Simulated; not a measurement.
Ga₄N₄Cl: geometry relaxation (part 1 of 2)

The run: geometry relaxation of Ga₄N₄Cl (slab, 9 atoms in the cell). Method and program: DFT PBE+D3(BJ), scalar-relativistic, plane waves, PAW, PAW set soft_1, spin-polarised.

The input holds or restrains some coordinates. Forces given for the steps count only the free coordinates. Figures and captions count atoms from 1; the log counts them from 0 in places.

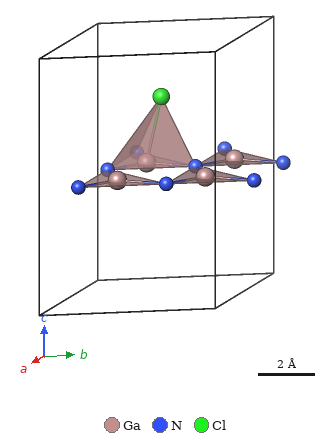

Figure 1. The starting structure (polyhedral view of the cell of the calculation, with the vacuum cut short, seen slightly off an axis; polyhedra are completed across the faces of the cell). An atom can appear more than once, as a periodic image.

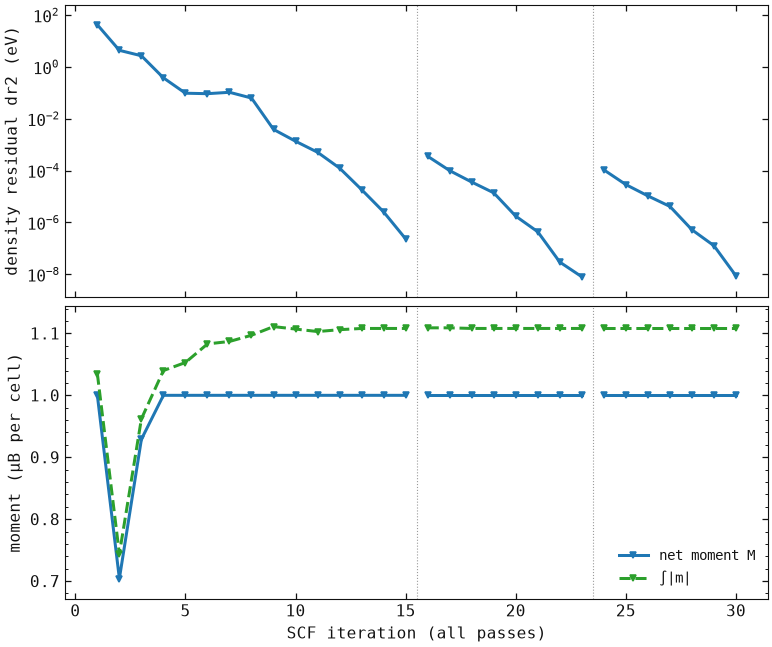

Figure 2. Convergence of the self-consistent field: density residual dr2 and magnetic moment against the SCF iteration. The dotted lines part the SCF passes of the relaxation: geometry steps, rejected trials and re-solves on a re-selected basis. The passes take 15, 8 and 7 iterations. The net moment starts and ends at 1.0 μB per cell.

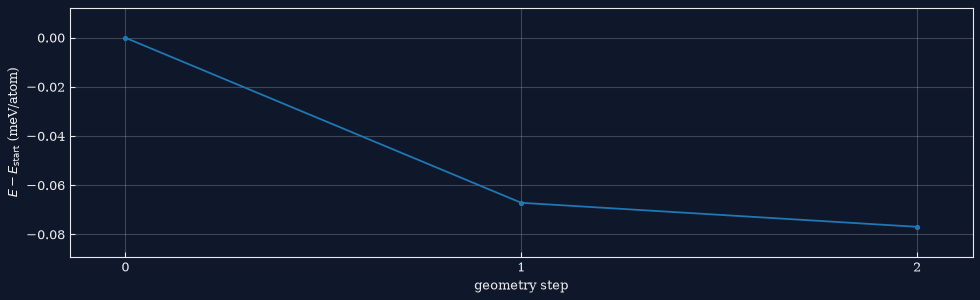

Figure 3. Progress of the restrained relaxation, step by step (the first geometry is step 0 here and step 1 in the log).

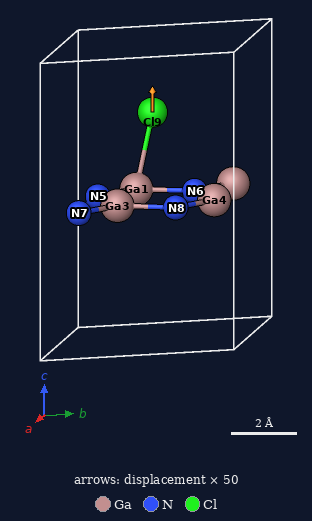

Figure 4. The starting structure with the displacements as orange arrows, magnified 50 times (ball-and-stick view of the cell of the calculation, with the vacuum cut short, seen slightly off an axis). After 2 geometry steps the energy has fallen by 0.1 meV per atom. Largest force component: 0.081 eV/Å at the start, 0.00034 eV/Å at the end. Cl9 moves most: 0.017 Å. Ga and N stay in place. The cell stays as it was. Among the contacts that change: Ga1–Cl9 2.461 → 2.478 Å. (Atoms are counted from 1 in the order of the input.)

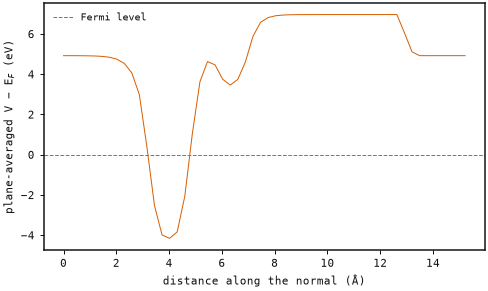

Figure 5. Plane average of the electrostatic potential energy of an electron across the cell, from the Fermi level. The vacuum level lies 6.96 eV above the Fermi level on the upper side and 4.92 eV on the lower.

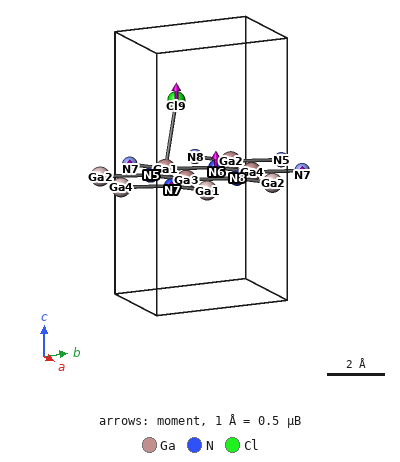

Figure 6. Magnetic moments of the sites as pink arrows (ball-and-stick view of the cell of the calculation, with the vacuum cut short, seen slightly off an axis; neighbours outside the cell are drawn fainter; atoms are numbered from 1 in the order of the input); small moments hardly show. The run is collinear, so the axis drawn is arbitrary. Site moments: Cl9 (0.32 μB); N6 (0.30 μB); N7 (0.08 μB). They are counted near the atoms and needn't add up to the moment of the cell.

The input that produced these results follows, with the program's output.

Input:
```yaml
crystal:
  lattice:
    - [6.413145719, -1.0e-10, 0.0]
    - [-3.2065728594, 5.5539471108, 0.0]
    - [0.0, 0.0, 15.5]
  atoms:
    - { symbol: Ga, position: [0.1666666667, 0.3333333333, 0.2580645161] }
    - { symbol: Ga, position: [0.1666666667, 0.8333333333, 0.2580645161] }
    - { symbol: Ga, position: [0.6666666667, 0.3333333333, 0.2580645161] }
    - { symbol: Ga, position: [0.6666666667, 0.8333333333, 0.2580645161] }
    - { symbol: "N", position: [0.3333333333, 0.1666666667, 0.2580645161] }
    - { symbol: "N", position: [0.3333333333, 0.6666666667, 0.2580645161] }
    - { symbol: "N", position: [0.8333333333, 0.1666666667, 0.2580645161] }
    - { symbol: "N", position: [0.8333333333, 0.6666666667, 0.2580645161] }
    - { symbol: Cl, position: [0.1666666667, 0.4166666667, 0.413081456], spin: 1.0 }
basis:
  ecutwfc: 420
kpoints:
  mp_grid: { grid: [6, 6, 1] }
hamiltonian:
  xc: pbe
  pseudopotentials: { kind: paw, paw: { folder: soft_1 } }
  dispersion: d3bj
scf:
  occupations: { method: gaussian, width: 0.05 }
output:
  forces: true
  eigenvalues: true
  populations: true
magnetization:
  spin_polarized: true
relax:
  adjacent_minimum: "off"
  f_tol: 0.025
  max_steps: 16
  constraints: [{ sites: [0, 1, 2, 3, 4, 5, 6, 7] }, { sites: [8], fix: xy }]
efield:
  axis: 3
  dipole_correction: true
  ramp_width: 0.04
```

Command:
```bash
dft run input.yaml --threads 2 --pin off --max-ram 6144MiB --backend cpu --events-out ev --progress --plain --runs-dir out
```

The program's output:
```
Engine: dft, aarch64-unknown-linux-gnu
Pseudopotentials: kind: paw
Pseudopotential: Ga, paw, valence charge 13, recommended cutoff 420 eV (normal), [file]
Pseudopotential: N, paw, valence charge 5, recommended cutoff 420 eV (normal), [file]
Pseudopotential: Cl, paw, valence charge 7, recommended cutoff 420 eV (normal), [file]
Functional definition: PBE
  parameter kappa = 0.804
  parameter beta = 0.06672455060314922
  exchange = pbe_x(kappa = kappa, mu = beta*pi^2/3)
  correlation = pbe_c(beta = beta)
Crystal: 9 atoms, lattice volume = 552.083 Å³
Basis set: ecut = 420 eV, 10863 PW (Γ), exchange–correlation on 90×90×216 points (8 copies of the dense FFT grid, shifted against one another)
Bands: 49, of which v1, the nominal top of the filled ones, is band 40 counted from 1 (39 counted from 0)
Symmetry: 1 space group operations
k-points: 20 of 36 (time reversal used)
Non-local potential: Ga, projectors of the file, l = 0: 2, l = 1: 2, l = 2: 3, l = 3: 1
Non-local potential: N, projectors of the file, l = 0: 2, l = 1: 2, l = 2: 1
Non-local potential: Cl, projectors of the file, l = 0: 2, l = 1: 2, l = 2: 1
PAW form: soft (Blöchl's): semilocal exchange-correlation on the pseudo side does not see the compensation charge
PAW one-centre angular grid: Ga, 590 points (default); XC on 64 Gauss nodes
PAW one-centre angular grid: N, 110 points (default); XC on 64 Gauss nodes
PAW one-centre angular grid: Cl, 110 points (default); XC on 64 Gauss nodes
Initial density: superposition of atomic densities (neutral atoms: chi_scale 0, normalization atom)
Starting moments: Σ|m| = 1 μB on 1 of 9 sites
Initial wavefunctions: pseudopotential atomic-orbital guess
Functional: x = pbe(κ = 0.804, μ = 0.2195149727645171), c = pbe(β = 0.06672455060314922)
SCF iter   1: F=—  HF=-17759.260521 eV  |F-HF|=—  |Δ(HF+E_count)|=         —  Δρ=3.89e-2 (↑3.87e-2 ↓3.89e-2)  dr2=4.22e1  dr2_m=1.60e-1  M=1.000 μB ∫|m|=1.035 μB  β_m=0.30  ethr=3.10e-3  p=0.000 e·Å  D=5.52e-6 V/Å  ΔV_dip=-0.00 eV  dr2_dipole=2.32e-2  V_vac-E_F(+/−)=8.50/8.50 eV  ⟨swp⟩=7.0  Hψ=8481  notcnv=0  defer=21
efield: sawtooth ramp at fractional position 0.8156 (placed from the atoms, in the widest stretch of the axis that holds none; the zero of the levels goes with the place), width 0.0400; the density the first Hamiltonian is built on has a dipole p = 0.000 e·Å; the dipole correction subtracts the counter field D = 5.52e-6 V/Å, which shifts the + side's vacuum level by -0.00 eV against the − side's; the planar-averaged density in the ramp window peaks in size at 6.0e-6 e/Å³
preconditioner: auto → Resta (q_TF=auto, 1.973 Å⁻¹)  ε∞=1.9  [insulator: Δε(μ)=0.172 eV  Ē_g=14.850 eV  σ=0.050 eV  W_gap=0.98  n_scr=56 (ndim 8)  ℏωp=14.0 eV  f_vac=0.667  D(μ)=0.36/eV (n_scr^D=0)  ε∞_Penn≈1.9  vacuum switching on, ρ_ref=1.6e-2 e/Å³]
spin=Collinear: Resta preconditioning applied to the charge; magnetization (m = ρ↑ − ρ↓) channel mixes plain (no charge-response kernel on spin).
SCF iter   2: F=—  HF=-17749.501486 eV  |F-HF|=—  |Δ(HF+E_count)|=    9.76e0  Δρ=1.67e-2 (↑1.18e-2 ↓1.67e-2)  dr2=4.36e0  dr2_m=2.61e-1  M=0.704 μB ∫|m|=0.744 μB  β_m=0.30  ethr=3.10e-3  p=0.062 e·Å  D=2.05e-2 V/Å  ΔV_dip=-0.32 eV  dr2_dipole=4.63e-1  V_vac-E_F(+/−)=6.93/7.25 eV  ⟨swp⟩=3.6  Hψ=4659  notcnv=0  defer=120  κ⁻¹=1.0e0(r=1)
preconditioner: auto → LDOS  [metal: Δε(μ)=0.013 eV  Ē_g=14.759 eV  σ=0.050 eV  W_gap=0.14  n_scr=56 (ndim 8)  ℏωp=14.0 eV  f_vac=0.678  D(μ)=8.29/eV (n_scr^D=38)]
spin=Collinear: LDOS preconditioning applied to the charge; magnetization (m = ρ↑ − ρ↓) channel mixes plain (no charge-response kernel on spin).
SCF iter   3: F=—  HF=-17749.182058 eV  |F-HF|=—  |Δ(HF+E_count)|=   3.19e-1  Δρ=1.31e-2 (↑8.16e-3 ↓1.31e-2)  dr2=2.69e0  dr2_m=1.88e-1  M=0.929 μB ∫|m|=0.962 μB  β_m=0.30  ethr=3.10e-3  p=-0.022 e·Å  D=-7.31e-3 V/Å  ΔV_dip=0.11 eV  dr2_dipole=3.55e-1  V_vac-E_F(+/−)=6.80/6.68 eV  ⟨swp⟩=2.0  Hψ=2487  notcnv=0  defer=120  κ⁻¹=8.1e-3(r=2)
SCF iter   4: F=—  HF=-17748.692771 eV  |F-HF|=—  |Δ(HF+E_count)|=   4.89e-1  Δρ=5.80e-3 (↑5.18e-3 ↓5.80e-3)  dr2=3.79e-1  dr2_m=7.91e-2  M=1.000 μB ∫|m|=1.040 μB  β_m=0.30  ethr=3.10e-3  p=-0.295 e·Å  D=-9.67e-2 V/Å  ΔV_dip=1.50 eV  dr2_dipole=2.41e-2  V_vac-E_F(+/−)=6.94/5.44 eV  ⟨swp⟩=3.8  Hψ=3409  notcnv=0  defer=108  κ⁻¹=4.4e-4(r=3)
SCF iter   5: F=—  HF=-17748.697459 eV  |F-HF|=—  |Δ(HF+E_count)|=   4.69e-3  Δρ=3.67e-3 (↑3.01e-3 ↓3.67e-3)  dr2=9.67e-2  dr2_m=3.49e-2  M=1.000 μB ∫|m|=1.053 μB  β_m=1.00  ethr=4.80e-4  p=-0.385 e·Å  D=-1.26e-1 V/Å  ΔV_dip=1.96 eV  dr2_dipole=8.63e-5  V_vac-E_F(+/−)=6.97/5.01 eV  ⟨swp⟩=4.2  Hψ=3780  notcnv=0  defer=108  κ⁻¹=1.3e-4(r=4)
SCF iter   6: F=—  HF=-17748.739897 eV  |F-HF|=—  |Δ(HF+E_count)|=   4.24e-2  Δρ=2.43e-3 (↑1.29e-3 ↓2.43e-3)  dr2=9.28e-2  dr2_m=3.48e-3  M=1.000 μB ∫|m|=1.083 μB  β_m=0.30  ethr=1.22e-4  p=-0.396 e·Å  D=-1.30e-1 V/Å  ΔV_dip=2.01 eV  dr2_dipole=7.20e-5  V_vac-E_F(+/−)=6.93/4.92 eV  ⟨swp⟩=2.0  Hψ=3572  notcnv=0  defer=108  κ⁻¹=4.3e-5(r=5)
SCF iter   7: F=—  HF=-17748.744006 eV  |F-HF|=—  |Δ(HF+E_count)|=   4.11e-3  Δρ=2.44e-3 (↑1.41e-3 ↓2.44e-3)  dr2=1.05e-1  dr2_m=2.55e-3  M=1.000 μB ∫|m|=1.087 μB  β_m=1.20  ethr=1.17e-4  p=-0.394 e·Å  D=-1.29e-1 V/Å  ΔV_dip=2.00 eV  dr2_dipole=1.93e-4  V_vac-E_F(+/−)=6.92/4.92 eV  ⟨swp⟩=1.0  Hψ=1861  notcnv=0  defer=108
Mixer restart at iter 7: flushing history
spin-set hold released at iteration 7 (site moments contracting): the magnetisation degrees of freedom join the quasi-Newton model from the next iteration; the mixer history was flushed
SCF iter   8: F=—  HF=-17748.741891 eV  |F-HF|=—  |Δ(HF+E_count)|=   2.12e-3  Δρ=1.50e-3 (↑1.50e-3 ↓1.50e-3)  dr2=6.30e-2  dr2_m=1.91e-5  M=1.000 μB ∫|m|=1.097 μB  β_m=0.49  ethr=1.17e-4  p=-0.396 e·Å  D=-1.30e-1 V/Å  ΔV_dip=2.01 eV  dr2_dipole=6.24e-5  V_vac-E_F(+/−)=6.92/4.90 eV  ⟨swp⟩=1.8  Hψ=1972  notcnv=0  defer=108
density mixer auto → msr1: a metal under ldos (density of states about μ 0.64 of a free-electron gas's, 56 screened modes)
SCF iter   9: F=—  HF=-17748.745847 eV  |F-HF|=—  |Δ(HF+E_count)|=   3.96e-3  Δρ=1.20e-3 (↑1.20e-3 ↓6.70e-4)  dr2=3.89e-3  dr2_m=3.58e-3  M=1.000 μB ∫|m|=1.111 μB  β_m=0.65  ethr=7.97e-5  p=-0.400 e·Å  D=-1.31e-1 V/Å  ΔV_dip=2.03 eV  dr2_dipole=2.03e-5  V_vac-E_F(+/−)=6.92/4.89 eV  ⟨swp⟩=2.7  Hψ=2440  notcnv=0  defer=108
SCF iter  10: F=—  HF=-17748.758299 eV  |F-HF|=—  |Δ(HF+E_count)|=   1.25e-2  Δρ=6.84e-4 (↑4.97e-4 ↓6.84e-4)  dr2=1.36e-3  dr2_m=1.40e-3  M=1.000 μB ∫|m|=1.107 μB  β_m=0.62  ethr=4.93e-6  p=-0.398 e·Å  D=-1.30e-1 V/Å  ΔV_dip=2.02 eV  dr2_dipole=7.91e-6  V_vac-E_F(+/−)=6.92/4.90 eV  ⟨swp⟩=2.8  Hψ=4012  notcnv=0  defer=104
SCF iter  11: F=—  HF=-17748.760170 eV  |F-HF|=—  |Δ(HF+E_count)|=   1.87e-3  Δρ=3.09e-4 (↑1.36e-4 ↓3.09e-4)  dr2=5.10e-4  dr2_m=1.93e-4  M=1.000 μB ∫|m|=1.103 μB  β_m=0.81  ethr=1.73e-6  p=-0.397 e·Å  D=-1.30e-1 V/Å  ΔV_dip=2.01 eV  dr2_dipole=4.45e-8  V_vac-E_F(+/−)=6.93/4.91 eV  ⟨swp⟩=2.0  Hψ=3732  notcnv=0  defer=104
SCF iter  12: F=—  HF=-17748.760652 eV  |F-HF|=—  |Δ(HF+E_count)|=   4.82e-4  Δρ=9.08e-5 (↑8.26e-5 ↓9.08e-5)  dr2=1.25e-4  dr2_m=1.46e-5  M=1.000 μB ∫|m|=1.106 μB  β_m=0.79  ethr=6.45e-7  p=-0.396 e·Å  D=-1.30e-1 V/Å  ΔV_dip=2.01 eV  dr2_dipole=1.86e-6  V_vac-E_F(+/−)=6.93/4.91 eV  ⟨swp⟩=2.0  Hψ=3247  notcnv=0  defer=104
SCF iter  13: F=—  HF=-17748.760714 eV  |F-HF|=—  |Δ(HF+E_count)|=   6.16e-5  Δρ=3.30e-5 (↑2.14e-5 ↓3.30e-5)  dr2=1.85e-5  dr2_m=7.97e-7  M=1.000 μB ∫|m|=1.108 μB  β_m=0.73  ethr=1.58e-7  p=-0.397 e·Å  D=-1.30e-1 V/Å  ΔV_dip=2.02 eV  dr2_dipole=7.21e-7  V_vac-E_F(+/−)=6.93/4.91 eV  ⟨swp⟩=2.5  Hψ=3476  notcnv=0  defer=104
SCF iter  14: F=—  HF=-17748.760727 eV  |F-HF|=—  |Δ(HF+E_count)|=   1.39e-5  Δρ=1.13e-5 (↑1.13e-5 ↓9.19e-6)  dr2=2.55e-6  dr2_m=1.72e-7  M=1.000 μB ∫|m|=1.108 μB  β_m=0.75  ethr=1.98e-8  p=-0.397 e·Å  D=-1.30e-1 V/Å  ΔV_dip=2.02 eV  dr2_dipole=1.52e-7  V_vac-E_F(+/−)=6.93/4.91 eV  ⟨swp⟩=16.5  Hψ=10715  notcnv=0
SCF iter  15: F=-17748.760739 eV  HF=-17748.760737 eV  |F-HF|=1.49e-6  |Δ(HF+E_count)|=   1.01e-5  Δρ=6.31e-6 (↑4.83e-6 ↓6.31e-6)  dr2=2.33e-7  dr2_m=1.01e-7  M=1.000 μB ∫|m|=1.108 μB  ethr=3.22e-9  p=-0.397 e·Å  D=-1.30e-1 V/Å  ΔV_dip=2.02 eV  dr2_dipole=3.84e-11  V_vac-E_F(+/−)=6.93/4.91 eV  ⟨swp⟩=10.8  Hψ=7690  notcnv=0
SCF 1 converged in 15 iterations: F = -17748.760739 eV  dr2 = 2.33e-7
  greatest PAW one-centre occupation: 0.996 electrons in one spin orbital (limit 2), on the Ga atom at site 3 (counted from 0), in its partial waves of l = 2
relax step   1: F+E_penalty+E_count = -17748.76073893 eV  Δ(F+E_penalty+E_count) = +0.000e0 eV  max|allowed force component| = 8.051e-2 eV/Å  Δτ_max = 0.0000 Å  (15 SCF iters, dr2 threshold 1.56e-5 eV, accepted)
Initial density: handed on by an earlier stage of this run
Starting moments: Σ|m| = 1 μB on 1 of 9 sites; this step starts from the density that it was given
Initial wavefunctions: those handed on with the density
iter 1 solved again at ethr=4.31e-7 eV; its pass at ethr=3.10e-3 eV (dr2=3.40e-4 eV) is discarded
```

Cost: the PBE+D3(BJ) relaxation behind this (9 atoms in its input) took 5 min of wall time on 2 threads of Arm Neoverse N1, with a peak memory of 1.2 GiB. The host was shared with other jobs. The program was a development build.
